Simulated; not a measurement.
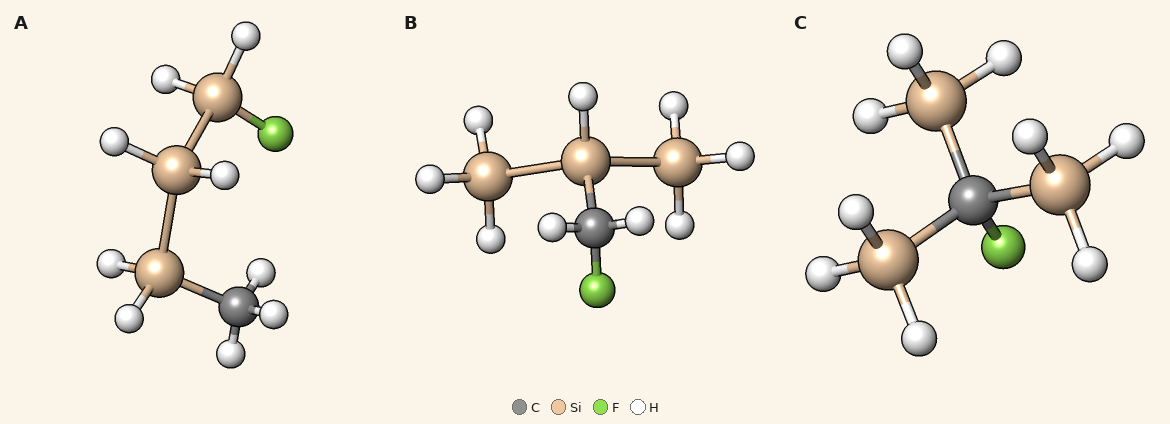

The picture comes from a calculation with the program.

**Match each picture to its SMILES.**
(1) FC([SiH3])([SiH3])[SiH3]
(2) C[SiH2][SiH2][SiH2]F
(3) FC[SiH]([SiH3])[SiH3]

A is (2), B is (3), C is (1).

Run times: 3 timed runs behind this took 10 to 36 s of wall time each, on one NVIDIA H100 GPU, with 2 threads of AMD EPYC 7R13. Shared hosts and GPUs; development build.
